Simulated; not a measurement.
**In: candidate structures**

Aim: relax 2 candidate structures of In by the same steps and rank them by energy.

Program: an electronic-structure code. Level of theory: DFT PBE, scalar-relativistic, plane waves, PAW. These are calculated values, not measurements.

## 1. The structure to begin with

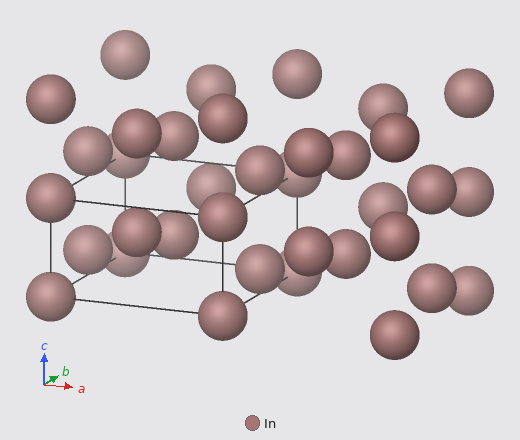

Start, viewed slightly off an axis; indium brown. 2×1×2 cells are drawn. Atoms on the faces are drawn again on the opposite ones. The cell drawn here is the conventional one.

As a file:

```cif
data_structure
_symmetry_space_group_name_H-M 'P 1'
_symmetry_Int_Tables_number 1
_cell_length_a 4.4222
_cell_length_b 4.4222
_cell_length_c 4.4222
_cell_angle_alpha 97.442
_cell_angle_beta 97.442
_cell_angle_gamma 137.813
_cell_volume 54.19
loop_
_atom_site_label
_atom_site_type_symbol
_atom_site_fract_x
_atom_site_fract_y
_atom_site_fract_z
_atom_site_occupancy
In1 In 0.00000 0.00000 0.00000 1
In2 In 0.75000 0.25000 0.50000 1
```

This is candidate A: beta-tin type (I4_1/amd, No. 141).

## 2. Quick check of gap, pressure and forces (candidate A)

File input.yaml:

```yaml
crystal:
  lattice:
    - [-2.9174576516, 2.9174576516, 1.5915270036]
    - [2.9174576516, -2.9174576516, 1.5915270036]
    - [2.9174576516, 2.9174576516, -1.5915270036]
  atoms:
    - { symbol: In, position: [0.0, 0.0, 0.0] }
    - { symbol: In, position: [0.75, 0.25, 0.5] }
basis:
  ecutwfc: 420
kpoints:
  mp_grid: { grid: [6, 6, 6] }
hamiltonian:
  xc: pbe
scf:
  occupations: { method: gaussian, width: 0.1 }
  lower_state_search: "off"
output:
  forces: true
  stress: true
  eigenvalues: true
```

The program printed, cut to the lines that bear on the results:

```text
[...]
SCF converged after 6 iterations
Free energy (F): -11195.496823 eV
[...]
E sigma→0 (E₀):  -11195.489949 eV
Entropy (-TS):   -0.013747 eV (-6.874 meV/atom)
Fermi energy:    9.734549 eV
[...]
--- Forces (eV/Å), atoms counted from 1 ---
  atom   1  In    -0.00000000     0.00000000    -0.00000000
  atom   2  In     0.00000000     0.00000000     0.00000000
[...]
--- Stress (GPa, compression-positive) ---
        2.721351      -0.000000      -0.000000
       -0.000000       2.721351       0.000000
       -0.000000       0.000000       0.961928
  P = ⅓ Tr σ = 2.1349 GPa (21.349 kbar)
--- Band table (eV; the first three rows and the last of 30) ---
  k-point 0: bands = ["-5.3015", "-5.1375", "-5.1239", "-5.0634", "-4.7672", "-4.7672", "-4.7508", "-4.7508", "-4.6084", "-4.4406", "0.3474", "9.0093", "9.3689", "9.3689", "13.8281", "18.0087", "18.0087"]
[...]
```

It took 1.9 s on 1 thread of an Arm CPU, shared host; peak memory 0.3 GiB.

Read-out: pressure 2.1 GPa, largest force 0.00 eV/Å, gap on this mesh none (metal). By this gap the next run takes a mesh of 16×16×16.

## 3. The relaxation (candidate A)

Edit input.yaml of step 2 so:

```diff
@@ -11,3 +11,3 @@
 kpoints:
-  mp_grid: { grid: [6, 6, 6] }
+  mp_grid: { grid: [16, 16, 16] }
 hamiltonian:
@@ -16,3 +16,2 @@
   occupations: { method: gaussian, width: 0.1 }
-  lower_state_search: "off"
 output:
@@ -21 +20,6 @@
   eigenvalues: true
+relax:
+  adjacent_minimum: "off"
+  f_tol: 0.01
+  max_steps: 80
+  cell: { stress_tol: 0.05 }
```

The program printed:

```text
Warning: RAYON_NUM_THREADS=1 ignored (pool sized by the plan → 1); use --threads N
Engine: dft, aarch64-unknown-linux-gnu
Pseudopotentials: kind: paw
Pseudopotential: In, paw, valence charge 13, recommended cutoff 420 eV (normal), In.paw
Functional definition: PBE
  parameter kappa = 0.804
  parameter beta = 0.06672455060314922
  exchange = pbe_x(kappa = kappa, mu = beta*pi^2/3)
  correlation = pbe_c(beta = beta)
Crystal: 2 atoms, lattice volume = 54.186 Å³
Basis set: ecut = 420 eV, 1061 PW (Γ), exchange–correlation on 60×60×60 points (8 copies of the dense FFT grid, shifted against one another)
Bands: 17, of which v1, the nominal top of the filled ones, is band 13 counted from 1 (12 counted from 0)
Symmetry: 16 space group operations
Space group: I41/amd (ITA 141), of the structure as read, at distance tolerance 3.8e-5 Å
k-points: 349 of 4096
Non-local potential: In, projectors of the file, l = 0: 2, l = 1: 2, l = 2: 2, l = 3: 2
PAW form: soft (Blöchl's): semilocal exchange-correlation on the pseudo side does not see the compensation charge
PAW one-centre angular grid: In, 590 points (default); XC on 64 Gauss nodes
Initial density: superposition of atomic densities (neutral atoms: chi_scale 0, normalization atom), corrected by the library's trained network
Initial wavefunctions: pseudopotential atomic-orbital guess
Functional: x = pbe(κ = 0.804, μ = 0.2195149727645171), c = pbe(β = 0.06672455060314922)
SCF iter   1: F=—  HF=-11195.539728 eV  |F-HF|=—  |Δ(HF+E_count)|=         —  Δρ=1.25e-3  dr2=7.34e-4  ethr=1.77e-3  ⟨swp⟩=5.6  Hψ=29203  notcnv=0
preconditioner: auto → Kerker (q_TF=auto, 2.414 Å⁻¹)  [metal: Δε(μ)=0.004 eV  Ē_g=16.089 eV  σ=0.100 eV  W_gap=0.02  n_scr=16 (ndim 8)  ℏωp=25.7 eV  f_vac=0.000  D(μ)=1.09/eV (n_scr^D=4)]
SCF iter   2: F=—  HF=-11195.538207 eV  |F-HF|=—  |Δ(HF+E_count)|=   1.52e-3  Δρ=6.54e-4  dr2=2.81e-4  ethr=2.82e-6  ⟨swp⟩=2.0  Hψ=12285  notcnv=0
SCF iter   3: F=—  HF=-11195.538227 eV  |F-HF|=—  |Δ(HF+E_count)|=   2.01e-5  Δρ=3.49e-4  dr2=7.79e-5  ethr=1.08e-6  ⟨swp⟩=2.0  Hψ=10432  notcnv=0
SCF iter   4: F=—  HF=-11195.538238 eV  |F-HF|=—  |Δ(HF+E_count)|=   1.12e-5  Δρ=1.31e-4  dr2=5.40e-6  ethr=3.00e-7  ⟨swp⟩=2.0  Hψ=6938  notcnv=0
SCF iter   5: F=—  HF=-11195.538235 eV  |F-HF|=—  |Δ(HF+E_count)|=   2.47e-6  Δρ=1.95e-5  dr2=1.16e-7  ethr=2.08e-8  ⟨swp⟩=2.0  Hψ=9716  notcnv=0
SCF iter   6: F=-11195.538236 eV  HF=-11195.538236 eV  |F-HF|=9.90e-9  |Δ(HF+E_count)|=   1.57e-8  Δρ=5.35e-6  dr2=1.06e-8  ethr=3.85e-10  ⟨swp⟩=4.9  Hψ=20791  notcnv=0
SCF 1 converged in 6 iterations: F = -11195.538236 eV  dr2 = 1.06e-8
relax step   1: F+E_penalty+E_count = -11195.53823550 eV  Δ(F+E_penalty+E_count) = +0.000e0 eV  max|allowed force component| = 5.204e-18 eV/Å  Δτ_max = 0.0000 Å  P = +2.215 GPa  Ω = 54.186 Å³  (6 SCF iters, dr2 threshold 1.00e-7 eV, accepted)
Crystal: 2 atoms, lattice volume = 57.408 Å³
Basis set: ecut = 420 eV, 1129 PW (Γ), exchange–correlation on 60×60×60 points (8 copies of the dense FFT grid, shifted against one another)
Initial density: handed on by an earlier stage of this run
Initial wavefunctions: those handed on with the density
iter 1 solved again at ethr=4.32e-6 eV; its pass at ethr=3.10e-3 eV (dr2=1.12e-3 eV) is discarded
SCF iter   1: F=—  HF=-11195.562904 eV  |F-HF|=—  |Δ(HF+E_count)|=         —  Δρ=1.46e-3  dr2=1.44e-3  ethr=4.32e-6  ⟨swp⟩=2.0  Hψ=41176  notcnv=0
preconditioner: auto → Kerker (q_TF=auto, 2.391 Å⁻¹)  [metal: Δε(μ)=0.014 eV  Ē_g=15.886 eV  σ=0.100 eV  W_gap=0.08  n_scr=16 (ndim 8)  ℏωp=25.0 eV  f_vac=0.000  D(μ)=1.17/eV (n_scr^D=4)]
SCF iter   2: F=—  HF=-11195.562666 eV  |F-HF|=—  |Δ(HF+E_count)|=   2.38e-4  Δρ=9.67e-4  dr2=5.53e-4  ethr=4.32e-6  ⟨swp⟩=2.0  Hψ=10444  notcnv=0
SCF iter   3: F=—  HF=-11195.562605 eV  |F-HF|=—  |Δ(HF+E_count)|=   6.03e-5  Δρ=2.01e-4  dr2=3.17e-5  ethr=2.13e-6  ⟨swp⟩=2.3  Hψ=10492  notcnv=0
SCF iter   4: F=—  HF=-11195.562602 eV  |F-HF|=—  |Δ(HF+E_count)|=   3.28e-6  Δρ=4.34e-5  dr2=1.23e-6  ethr=1.22e-7  ⟨swp⟩=2.6  Hψ=10349  notcnv=0
SCF iter   5: F=-11195.562602 eV  HF=-11195.562602 eV  |F-HF|=4.36e-8  |Δ(HF+E_count)|=   4.18e-7  Δρ=1.11e-5  dr2=8.68e-8  ethr=7.69e-10  ⟨swp⟩=6.4  Hψ=28407  notcnv=0
SCF 2 converged in 5 iterations: F = -11195.562602 eV  dr2 = 8.68e-8
relax step   2: F+E_penalty+E_count = -11195.56260245 eV  Δ(F+E_penalty+E_count) = -2.437e-2 eV  max|allowed force component| = 0.000e0 eV/Å  Δτ_max = 0.0000 Å  P = +0.094 GPa  Ω = 57.408 Å³  energy of the carried Pulay correction = -7.848e-4 eV  (5 SCF iters, dr2 threshold 2.00e-7 eV, accepted)
Crystal: 2 atoms, lattice volume = 57.583 Å³
Basis set: ecut = 420 eV, 1125 PW (Γ), exchange–correlation on 60×60×60 points (8 copies of the dense FFT grid, shifted against one another)
iter 1 solved again at ethr=7.44e-8 eV; its pass at ethr=3.10e-3 eV (dr2=1.93e-5 eV) is discarded
SCF iter   1: F=—  HF=-11195.562990 eV  |F-HF|=—  |Δ(HF+E_count)|=         —  Δρ=1.92e-4  dr2=3.45e-5  ethr=7.44e-8  ⟨swp⟩=3.0  Hψ=39284  notcnv=0
preconditioner: auto → Kerker (q_TF=auto, 2.390 Å⁻¹)  [metal: Δε(μ)=0.012 eV  Ē_g=15.849 eV  σ=0.100 eV  W_gap=0.07  n_scr=16 (ndim 8)  ℏωp=25.0 eV  f_vac=0.000  D(μ)=1.20/eV (n_scr^D=4)]
SCF iter   2: F=—  HF=-11195.562986 eV  |F-HF|=—  |Δ(HF+E_count)|=   3.91e-6  Δρ=1.33e-4  dr2=1.68e-5  ethr=7.44e-8  ⟨swp⟩=1.0  Hψ=5933  notcnv=0
SCF iter   3: F=—  HF=-11195.562982 eV  |F-HF|=—  |Δ(HF+E_count)|=   4.08e-6  Δρ=2.02e-5  dr2=3.58e-7  ethr=6.47e-8  ⟨swp⟩=1.8  Hψ=7194  notcnv=0
SCF iter   4: F=-11195.562982 eV  HF=-11195.562982 eV  |F-HF|=2.48e-8  |Δ(HF+E_count)|=   1.97e-8  Δρ=8.40e-6  dr2=3.65e-8  ethr=5.40e-10  ⟨swp⟩=5.3  Hψ=26628  notcnv=0
SCF 3 converged in 4 iterations: F = -11195.562982 eV  dr2 = 3.65e-8
relax step   3: F+E_penalty+E_count = -11195.56298215 eV  Δ(F+E_penalty+E_count) = -3.797e-4 eV  max|allowed force component| = 1.388e-17 eV/Å  Δτ_max = 0.0000 Å  P = +0.000 GPa  Ω = 57.583 Å³  energy of the carried Pulay correction = -8.247e-4 eV  (4 SCF iters, dr2 threshold 1.40e-7 eV, accepted)
Crystal: 2 atoms, lattice volume = 57.606 Å³
Basis set: ecut = 420 eV, 1141 PW (Γ), exchange–correlation on 60×60×60 points (8 copies of the dense FFT grid, shifted against one another)
iter 1 solved again at ethr=2.48e-8 eV; its pass at ethr=3.10e-3 eV (dr2=6.44e-6 eV) is discarded
SCF iter   1: F=—  HF=-11195.563045 eV  |F-HF|=—  |Δ(HF+E_count)|=         —  Δρ=1.02e-4  dr2=1.03e-5  ethr=2.48e-8  ⟨swp⟩=3.2  Hψ=39129  notcnv=0
preconditioner: auto → Kerker (q_TF=auto, 2.390 Å⁻¹)  [metal: Δε(μ)=0.024 eV  Ē_g=15.848 eV  σ=0.100 eV  W_gap=0.13  n_scr=16 (ndim 8)  ℏωp=24.9 eV  f_vac=0.000  D(μ)=1.23/eV (n_scr^D=4)]
SCF iter   2: F=—  HF=-11195.563044 eV  |F-HF|=—  |Δ(HF+E_count)|=   6.54e-7  Δρ=7.12e-5  dr2=5.19e-6  ethr=2.48e-8  ⟨swp⟩=1.0  Hψ=5933  notcnv=0
SCF iter   3: F=—  HF=-11195.563043 eV  |F-HF|=—  |Δ(HF+E_count)|=   1.21e-6  Δρ=1.27e-5  dr2=1.69e-7  ethr=2.00e-8  ⟨swp⟩=1.5  Hψ=6515  notcnv=0
SCF iter   4: F=-11195.563043 eV  HF=-11195.563043 eV  |F-HF|=3.23e-9  |Δ(HF+E_count)|=   1.51e-9  Δρ=3.09e-6  dr2=5.63e-9  ethr=1.14e-10  ⟨swp⟩=5.3  Hψ=25051  notcnv=0
SCF 4 converged in 4 iterations: F = -11195.563043 eV  dr2 = 5.63e-9
relax step   4: F+E_penalty+E_count = -11195.56304275 eV  Δ(F+E_penalty+E_count) = -6.060e-5 eV  max|allowed force component| = 6.939e-18 eV/Å  Δτ_max = 0.0000 Å  P = -0.011 GPa  Ω = 57.606 Å³  energy of the carried Pulay correction = -8.294e-4 eV  (4 SCF iters, dr2 threshold 2.96e-8 eV, accepted)
Basis set: ecut = 420 eV, 1141 PW (Γ), exchange–correlation on 64×64×64 points (8 copies of the dense FFT grid, shifted against one another)
Initial wavefunctions: pseudopotential atomic-orbital guess (no wavefunctions were taken with the density)
iter 1 solved again at ethr=2.22e-7 eV; its pass at ethr=3.10e-3 eV (dr2=5.78e-5 eV) is discarded
SCF iter   1: F=—  HF=-11195.563797 eV  |F-HF|=—  |Δ(HF+E_count)|=         —  Δρ=1.11e-4  dr2=1.41e-6  ethr=2.22e-7  ⟨swp⟩=2.1  Hψ=42290  notcnv=0
preconditioner: auto → Kerker (q_TF=auto, 2.390 Å⁻¹)  [metal: Δε(μ)=0.025 eV  Ē_g=15.848 eV  σ=0.100 eV  W_gap=0.14  n_scr=16 (ndim 8)  ℏωp=24.9 eV  f_vac=0.000  D(μ)=1.22/eV (n_scr^D=4)]
SCF iter   2: F=—  HF=-11195.563799 eV  |F-HF|=—  |Δ(HF+E_count)|=   2.07e-6  Δρ=5.16e-5  dr2=2.70e-7  ethr=5.43e-9  ⟨swp⟩=2.0  Hψ=9500  notcnv=0
SCF iter   3: F=—  HF=-11195.563799 eV  |F-HF|=—  |Δ(HF+E_count)|=   4.28e-7  Δρ=1.34e-5  dr2=3.46e-8  ethr=1.04e-9  ⟨swp⟩=2.9  Hψ=10821  notcnv=0
SCF iter   4: F=—  HF=-11195.563799 eV  |F-HF|=—  |Δ(HF+E_count)|=   1.97e-8  Δρ=1.04e-6  dr2=7.15e-10  ethr=1.33e-10  ⟨swp⟩=3.0  Hψ=10065  notcnv=0
SCF iter   5: F=—  HF=-11195.563799 eV  |F-HF|=—  |Δ(HF+E_count)|=  1.09e-10  Δρ=4.24e-7  dr2=7.94e-11  ethr=2.75e-12  ⟨swp⟩=2.0  Hψ=10476  notcnv=0
SCF iter   6: F=-11195.563799 eV  HF=-11195.563799 eV  |F-HF|=3.64e-12  |Δ(HF+E_count)|=  3.64e-12  Δρ=9.89e-8  dr2=4.76e-12  ethr=1.00e-12  ⟨swp⟩=5.5  Hψ=26304  notcnv=0
SCF 5 converged in 6 iterations: F = -11195.563799 eV  dr2 = 4.76e-12
relax step   5: F+E_penalty+E_count = -11195.56379906 eV  Δ(F+E_penalty+E_count) = -7.563e-4 eV  max|allowed force component| = 1.735e-18 eV/Å  Δτ_max = 0.0000 Å  P = -0.019 GPa  Ω = 57.606 Å³  stress off target by 2.79e-2 GPa  SCF on the basis re-selected at this cell (its energy is not comparable with the rows above)  (6 SCF iters)
basis re-selected at this cell: Δ(F+E_penalty+E_count) = -7.563e-4 eV, ΔP = -0.008 GPa vs the last step (what re-selecting the basis moved, of the pressure what is left beyond the Pulay correction that the steps carried, after the strain that the cell walked since its last selection, with what the two solves' SCF thresholds leave and, on support functions, any second-order correction that the steps lacked; it is no measure of the basis error at this ecutwfc). The dense FFT grid was sized anew with the basis: this SCF ran on 32×32×32 points, the steps before it on 30×30×30, so part of this shift can come from that change (see relax.cell in the input reference). This SCF's stress stands 2.79e-2 GPa from its target on what of the cell is left free (relax.cell.stress_tol is 5.00e-2 GPa) and its largest allowed force component is 1.73e-18 eV/Å (relax.f_tol is 1.00e-2 eV/Å): within both
SCF converged after 6 iterations
Free energy (F): -11195.563799 eV
Harris-Foulkes:  -11195.563799 eV  (|F-HF|=3.64e-12)
Internal energy: -11195.557678 eV  (E = F + TS)
E sigma→0 (E₀):  -11195.560739 eV
Entropy (-TS):   -0.006121 eV (-3.060 meV/atom)
Fermi energy:    8.883931 eV
--- Per-component energies (eV) ---
  E_band       = -81.020329
  E_kinetic    = 481.923591
  E_local      = -2311.948224  (includes V_loc(G=0)·N_el)
  E_nonlocal   = 731.934179
  E_hartree    = 907.182630
  E_xc         = -431.344891
  E_vxc        = -199.111391  (∫ρ·V_xc dr)
  E_paw        = -8304.400029  (= ΣΔE_a)
  E_vpaw       = -598.183685  (= ΣTr[D̂ρ^β])
  E_aug_tail   = 0.000051  (compensation charges beyond the density's cutoff)
  E_ewald      = -2268.904986
  E_smearing   = -0.006121  (= −TS)
  E_closure    = 0.000000  (closes the sum)
  Σ components = -11195.563799   (vs F -11195.563799, Δ=0.00e0)
--- Forces (eV/Å), atoms counted from 1 ---
  atom   1  In    -0.00000000    -0.00000000     0.00000000
  atom   2  In    -0.00000000    -0.00000000     0.00000000
  max |Σ_I F_I| component: 1.04e-17 eV/Å
--- Stress (GPa, compression-positive) ---
       -0.014066       0.000000       0.000000
        0.000000      -0.014066       0.000000
        0.000000      -0.000000      -0.027945
  P = ⅓ Tr σ = -0.0187 GPa (-0.187 kbar)
--- Band table (eV; the first three rows and the last of 349) ---
  k-point 0: bands = ["-5.9769", "-5.8658", "-5.8313", "-5.8118", "-5.5196", "-5.5196", "-5.5080", "-5.5080", "-5.4054", "-5.2624", "-0.0670", "7.7066", "8.5420", "8.5420", "12.8950", "16.6139", "16.6139"]
  k-point 1: bands = ["-5.9722", "-5.8666", "-5.8267", "-5.8139", "-5.5219", "-5.5177", "-5.5069", "-5.5065", "-5.4083", "-5.2676", "-0.0328", "7.2106", "8.5853", "8.9591", "13.0632", "16.3019", "16.3864"]
  k-point 2: bands = ["-5.9581", "-5.8688", "-5.8201", "-5.8130", "-5.5289", "-5.5123", "-5.5042", "-5.5021", "-5.4170", "-5.2827", "0.0699", "6.4216", "8.7148", "9.5198", "13.5596", "15.6213", "15.8402"]
  k-point 348: bands = ["-5.8796", "-5.8796", "-5.6425", "-5.6425", "-5.5729", "-5.5729", "-5.5133", "-5.5133", "-5.5000", "-5.5000", "3.7075", "3.7075", "5.6238", "5.6238", "16.0031", "16.0031", "19.9244"]
--- Relaxed structure (4 steps of the walk, 4 accepted, 1 SCFs on fresh bases) ---
  F+E_penalty+E_count = -11195.56379906 eV   max|allowed force component| = 1.735e-18 eV/Å   (the final SCF, on the basis selected at the relaxed cell)
  cell:  # Å, volume = 57.6057 Å³
    - [-3.001849910225479, 3.001849910225479, 1.5981866028941882]
    - [3.001849910225479, -3.001849910225479, 1.5981866028941882]
    - [3.001849910225479, 3.001849910225479, -1.5981866028941882]
  atoms:
    - { symbol: In, position: [-3.6905834669768327e-34, -2.6377049898934484e-34, -2.777158306100181e-35] }
    - { symbol: In, position: [0.75, 0.24999999999999994, 0.49999999999999994] }
```

Wall time 1.7 min (1 thread of an Arm CPU, shared host); peak memory 0.56 GiB.

Relaxation path:

| step | E - E(step 1) (eV/cell) | largest force component (eV/Å) | pressure (GPa) | volume (Å³) |
| --- | --- | --- | --- | --- |
| 1 | 0.0000 | 0.0000 | 2.21 | 54.19 |
| 2 | -0.0244 | 0.0000 | 0.09 | 57.41 |
| 3 | -0.0247 | 0.0000 | 0.00 | 57.58 |
| 4 | -0.0248 | 0.0000 | -0.01 | 57.61 |
| 5 | -0.0256 | 0.0000 | -0.02 | 57.61 |

Step 1 is the start. Step 5 repeats the geometry before it on a plane-wave basis chosen anew for that cell, so its energy need not be comparable with the rows above.

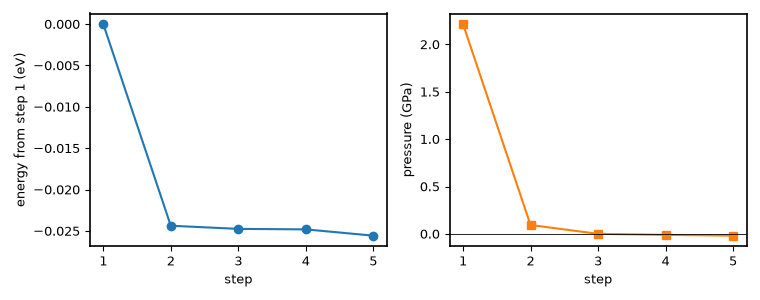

Energy and pressure along the relaxation.

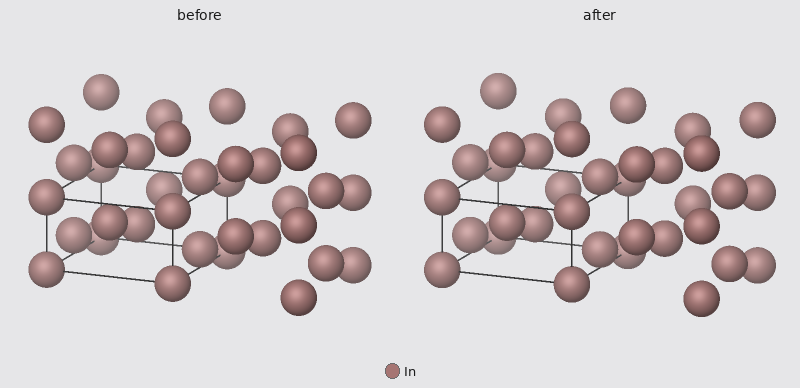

The structure before (left) and after (right) the relaxation, drawn at the same scale.

Lengths and angles in the start's conventional setting:

|  | before | after | change |
| --- | --- | --- | --- |
| a (Å) | 5.835 | 6.004 | +2.9 % |
| b (Å) | 5.835 | 6.004 | +2.9 % |
| c (Å) | 3.183 | 3.196 | +0.4 % |
| volume (Å³/atom) | 27.09 | 28.80 | +6.3 % |
| shortest distance (Å) | 3.024 | 3.106 | +2.7 % |
| space group (0.01 Å) | I4_1/amd | I4_1/amd | same |

Forces and stress were held to the start's 16 operations: a distortion of lower symmetry was not tested.

(Part 1 of 3 ends here.)
